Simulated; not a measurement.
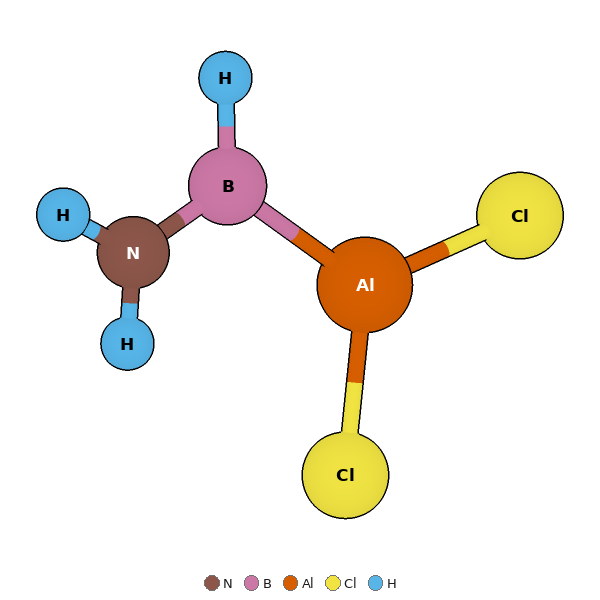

The geometry was computed by an optimisation with PBE0-D4/def2-TZVP. Program: an electronic-structure code.

At this fixed geometry, give HOMO–LUMO gap (eV) at these levels: B3LYP-D4/def2-TZVPP; B97M-V/def2-TZVPP; BLYP-D4/def2-TZVPP; CAM-B3LYP-D4/def2-TZVPP; PBE-D4/def2-TZVPP; PBE0-D4/def2-QZVPP; r2SCANh-D4/def2-TZVPP; revPBE-D4/def2-TZVPP; ωB97M-V/def2-QZVPP; ωB97M-V/def2-SVP; ωB97M-V/def2-TZVPP.

```
                  level  HOMO–LUMO gap (eV)
    B3LYP-D4/def2-TZVPP                5.52
      B97M-V/def2-TZVPP                4.28
     BLYP-D4/def2-TZVPP                3.94
CAM-B3LYP-D4/def2-TZVPP                8.26
      PBE-D4/def2-TZVPP                3.89
     PBE0-D4/def2-QZVPP                5.86
  r2SCANh-D4/def2-TZVPP                5.04
   revPBE-D4/def2-TZVPP                3.94
     ωB97M-V/def2-QZVPP                9.74
       ωB97M-V/def2-SVP                9.89
     ωB97M-V/def2-TZVPP                9.80
```

Timing: 11 timed runs behind this (inputs of 8 atoms) needed 3.1 to 29 s of wall time each (median 7.5 s), on 2 threads of Arm Neoverse V2. The hosts were shared, so the times are rough. The program was a development build.
